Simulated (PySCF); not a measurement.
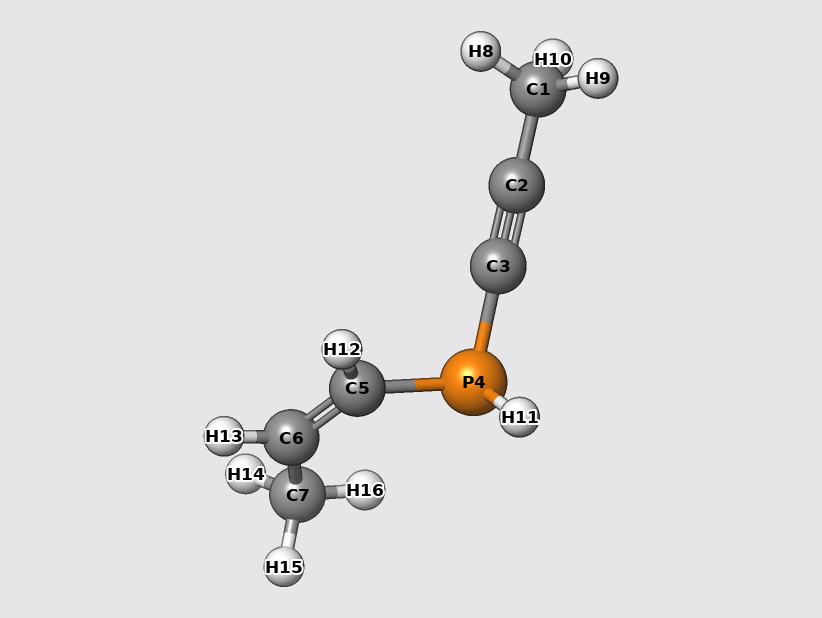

The computed structure is the end point of a PBE0-D3(BJ)/def2-SVP optimisation. No frequency run is at hand to confirm it as a minimum. Method: B3LYP/pcJ-1 indirect spin-spin coupling, non-relativistic, gas phase (PySCF 2.14.0). Isotopes: 13C, 1H, 31P.

Give the spin–spin coupling constants of these pairs, with the number of bonds between them: C3/P4, P4/H11, P4/C5, C2/P4, P4/H12, P4/C6, C1/P4, P4/C7, P4/H13.

```csv
pair,bonds apart,J (Hz)
"C3, P4",1,−18.9
"P4, H11",1,206.4
"P4, C5",1,−16.0
"C2, P4",2,1.2
"P4, H12",2,−2.7
"P4, C6",2,38.2
"C1, P4",3,−2.0
"P4, C7",3,34.3
"P4, H13",3,24.9
```

Timing: the B3LYP/pcJ-1 indirect spin-spin coupling run behind this (16 atoms in its input) needed 97 s of wall time on one thread of Arm Neoverse V1, with a peak memory of 1.2 GiB. The host was shared with other jobs.
